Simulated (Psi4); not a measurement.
# AlI (iodoaluminum) at B2PLYP/def2-QZVP (density fitting, core potential, density fitting for correlation, sweep point 5)

What is the energy change on altering one bond length of AlI (iodoaluminum) at B2PLYP/def2-QZVP (density fitting, core potential, density fitting for correlation, sweep point 5)? The job is set up through a Python script.

The calculation is run with Psi4 1.11.

## Step 1: The molecule

The species is AlI (2 atoms), meant as a singlet with charge 0. SMILES: `[Al][I]`. Geometry: the measured bond length.

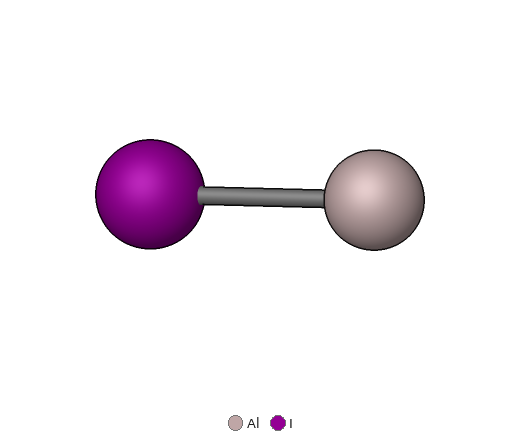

The structure, seen from a chosen angle (aluminium light grey, iodine purple).

## Step 2: The energy at B2PLYP/def2-QZVP (density fitting, core potential, density fitting for correlation, sweep point 5)

ali.py

```python
import psi4

psi4.set_memory('1600 MB')
psi4.set_num_threads(1)
psi4.set_output_file('ali.out', False)

m = psi4.geometry("""
0 1
Al     0.00000000     0.00000000     0.00000000
I      0.00000000     0.00000000     4.79442793
units bohr
symmetry c1
""")

psi4.set_options({
    'puream': True,
    'scf_type': 'df',
    'dft_radial_points': 99,
    'dft_spherical_points': 590,
    'num_frozen_docc': 9,
})

energy_value, wavefunction = psi4.energy("b2plyp/def2-QZVP", return_wfn=True)
print(f'total energy {energy_value:.8f} hartree = {energy_value * 27.211386:.5f} eV')
```

Launch:

```bash
$ python ali.py
```

ali.out (excerpt; [...] marks lines left out):

```text
[...]
    !!!  WARNING: ECP capability is in beta. Please check occupations closely.  !!!
[...]
  Running in c1 symmetry.
[...]
  Nuclear repulsion =   67.787023758640586
[...]
  Multiplicity = 1
[...]
  Nalpha       = 19
  Nbeta        = 19
[...]
    Number of basis functions: 152
[...]
   @DF-RKS iter   1:  -538.96130228900290   -2.04008e+00   7.86437e-03 ADIIS/DIIS
[...]
   @DF-RKS iter   9:  -539.74167641774898   -4.93390e-07   9.37293e-07 DIIS
[...]
    Orbital Energies [Eh]
    ---------------------
    Doubly Occupied:
       1A    -57.097974     2A     -7.194371     3A     -5.142411
       4A     -5.140454     5A     -5.140454     6A     -4.485383
       7A     -2.937108     8A     -2.937108     9A     -2.935143
      10A     -2.045154    11A     -2.043910    12A     -2.043910
      13A     -2.041926    14A     -2.041926    15A     -0.763474
      16A     -0.416369    17A     -0.314693    18A     -0.314693
      19A     -0.272462
[...]
  @DF-RKS Final Energy:  -539.74167641774898
   => Energetics <=
    Nuclear Repulsion Energy =             67.7870237586405864
    One-Electron Energy =                -990.5549250470385232
    Two-Electron Energy =                 402.6027806068621544
    DFT Exchange-Correlation Energy =     -19.5765557362132299
    Empirical Dispersion Energy =           0.0000000000000000
    VV10 Nonlocal Energy =                  0.0000000000000000
    Total Energy =                       -539.7416764177490904
[...]
 Multipole Moments:
 ------------------------------------------------------------------------------------
     Multipole            Electronic (a.u.)      Nuclear  (a.u.)        Total (a.u.)
 ------------------------------------------------------------------------------------
 L = 1.  Multiply by 2.5417464519 to convert [e a0] to [Debye]
 Dipole X            :         -0.0000152            0.0000000           -0.0000152
 Dipole Y            :         -0.0000040            0.0000000           -0.0000040
 Dipole Z            :         29.6379200          -30.3836614           -0.7457413
 Magnitude           :                                                    0.7457413
[...]
```

Standard output:

```text
total energy -539.96823137 hartree = -14693.28397 eV
```

It took 6 s on 1 thread of Intel Xeon 6975P-C (Granite Rapids), shared host; peak memory 0.72 GiB.

## Step 3: The distorted shape

calc.py

```python
import psi4

psi4.set_memory('1600 MB')
psi4.set_num_threads(1)
psi4.core.set_output_file('ali.out', False)

mol = psi4.geometry("""
0 1
Al     0.00000000     0.00000000    -2.39730278
I      0.00000000     0.00000000     4.79442793
units au
symmetry c1
""")

psi4.set_options({
    'puream': True,
    'scf_type': 'df',
    'dft_radial_points': 99,
    'dft_spherical_points': 590,
    'num_frozen_docc': 9,
})

energy_value, wavefunction = psi4.energy("b2plyp/def2-QZVP", return_wfn=True)
print(f'b2plyp/def2-QZVP energy: {energy_value:.10f} Eh')
```

Launch:

```bash
$ python calc.py
```

ali.out (excerpt; [...] marks lines left out):

```text
[...]
    !!!  WARNING: ECP capability is in beta. Please check occupations closely.  !!!
[...]
  Running in c1 symmetry.
[...]
  Nuclear repulsion =   45.190791077326089
[...]
  Multiplicity = 1
[...]
  Nalpha       = 19
  Nbeta        = 19
[...]
    Number of basis functions: 152
[...]
   @DF-RKS iter   1:  -538.96102975034319   -2.37109e+00   7.58016e-03 ADIIS/DIIS
[...]
   @DF-RKS iter  11:  -539.67785447340816   -8.39494e-08   2.53531e-07 DIIS
[...]
    Orbital Energies [Eh]
    ---------------------
    Doubly Occupied:
       1A    -57.190698     2A     -7.126500     3A     -5.075733
       4A     -5.071778     5A     -5.071778     6A     -4.574080
       7A     -3.024788     8A     -3.024788     9A     -3.023399
      10A     -1.977392    11A     -1.976159    12A     -1.976159
      13A     -1.972469    14A     -1.972469    15A     -0.676676
      16A     -0.423113    17A     -0.248848    18A     -0.240804
      19A     -0.240804
[...]
  @DF-RKS Final Energy:  -539.67785447340816
   => Energetics <=
    Nuclear Repulsion Energy =             45.1907910773260895
    One-Electron Energy =                -946.1021123468190126
    Two-Electron Energy =                 380.7675361829199119
    DFT Exchange-Correlation Energy =     -19.5340693868351885
    Empirical Dispersion Energy =           0.0000000000000000
    VV10 Nonlocal Energy =                  0.0000000000000000
    Total Energy =                       -539.6778544734081606
[...]
 Multipole Moments:
 ------------------------------------------------------------------------------------
     Multipole            Electronic (a.u.)      Nuclear  (a.u.)        Total (a.u.)
 ------------------------------------------------------------------------------------
 L = 1.  Multiply by 2.5417464519 to convert [e a0] to [Debye]
 Dipole X            :         -0.0000012            0.0000000           -0.0000012
 Dipole Y            :         -0.0000085            0.0000000           -0.0000085
 Dipole Z            :         41.4837006          -45.5760549           -4.0923543
 Magnitude           :                                                    4.0923543
[...]
```

The script printed:

```text
b2plyp/def2-QZVP energy: -539.9017959459 Eh
```

It took 6 s on 1 thread of Intel Xeon 6975P-C (Granite Rapids), shared host; peak memory 0.68 GiB.

## Step 4: Results

At B2PLYP/def2-QZVP (density fitting, core potential, density fitting for correlation, sweep point 5), 9 core orbitals frozen:

| quantity | value |
| --- | --- |
| first shape: total energy | -539.96823 Eh |
| first shape: HOMO energy (SCF part's orbitals) | -7.41 eV |
| first shape: LUMO energy (SCF part's orbitals) | -0.93 eV |
| first shape: HOMO–LUMO gap (SCF part's orbitals) | 6.48 eV |
| distorted shape: total energy | -539.90180 Eh |
| distorted shape: HOMO energy (SCF part's orbitals) | -6.55 eV |
| distorted shape: LUMO energy (SCF part's orbitals) | -2.43 eV |
| distorted shape: HOMO–LUMO gap (SCF part's orbitals) | 4.12 eV |
| energy change with the Al1–I2 bond stretched from 2.537 to 3.806 Å | 1.808 eV |

**Reading.** With the Al1–I2 bond stretched from 2.537 to 3.806 Å the energy rises by 1.81 eV (42 kcal/mol). The first shape isn't relaxed at this level, so the change isn't measured from a minimum.
